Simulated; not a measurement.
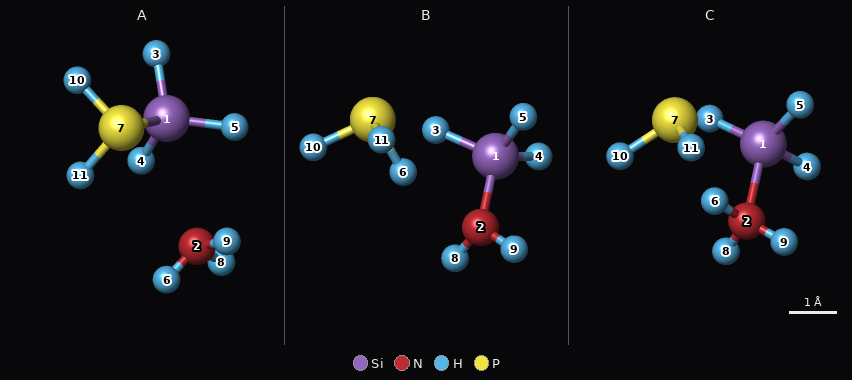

Three geometries of SiPNH8: a saddle point and the two relaxed ends that it joins, in shuffled order. Style: ball-and-stick. Shown from a free direction. Sticks join atoms that are closer than about 1.2 times the sum of their covalent radii (a little more with hydrogen).

Stationary points at PBE0-D4/def2-TZVP, single-point energies with CCSD(T)/CBS, SPW92 (LDA), BHLYP-D4, PBE0-D4 (def2-TZVPP where no basis is named). The energies are electronic, without zero-point or thermal terms, and both ends are the relaxed geometries reached downhill from the saddle, with any fragments still in contact. CCSD(T)/CBS stands for a frozen-core estimate: MP2 correlation extrapolated from def2-TZVPP and def2-QZVPP, CCSD(T) minus MP2 from the smaller set.

Question: Identify the saddle point and describe the reaction.

Answer: Frame C is the saddle point. Counted by bonded pieces, B holds PH₃ + SiH₅N and A holds NH₃ + SiPH₅. From B over the saddle to A, bonds form: Si1–P7 (4.13 → 2.96 → 2.26 Å), N2–H6 (2.74 → 1.11 → 1.01 Å). Bonds break: Si1–N2 (1.72 → 1.86 → 3.04 Å), H6–P7 (1.42 → 2.07 → 3.49 Å). The saddle has one imaginary mode, 375i cm⁻¹. The end B keeps a soft imaginary mode of 27i cm⁻¹, so it isn't quite a minimum. With CCSD(T)/CBS the barrier is 166.5 kJ/mol from B and 151.9 kJ/mol from A, and A lies 14.6 kJ/mol above B.

| level | barrier from B (kJ/mol) | barrier from A (kJ/mol) | A less B (kJ/mol) |
| --- | --- | --- | --- |
| CCSD(T)/CBS | 166.5 | 151.9 | 14.6 |
| SPW92 (LDA) | 105.3 | 105.6 | −0.3 |
| BHLYP-D4 | 179.4 | 160.0 | 19.4 |
| PBE0-D4 | 144.8 | 140.8 | 4.0 |

Against CCSD(T)/CBS, BHLYP-D4 comes closest on the barrier from B (+12.9 kJ/mol) and SPW92 (LDA) misses most (−61.2 kJ/mol).

Limits of the set-up: the start holds two separate molecules, 2.7 Å apart at their closest, whose relative position is a soft coordinate.

Time and hardware: 12 of the runs behind this (inputs of 11 atoms) took 0.95 to 78 s of wall time each (median 3.1 s), on 4 threads of Arm Neoverse V1. Among them: BHLYP-D4/def2-TZVPP (3 runs), 2.2 to 3.1 s each; PBE0-D4/def2-TZVPP (3 runs), 3.1 to 4.1 s each; PBE0-D4/def2-TZVP vibrational analysis (3 runs), 76 to 78 s each. Launch command: `dft run in.yaml --threads 4 --pin off --events-out ev --progress --plain --max-ram 9574MiB`. Each time covers all that its run computed. The hosts were shared, and the program was a development build.
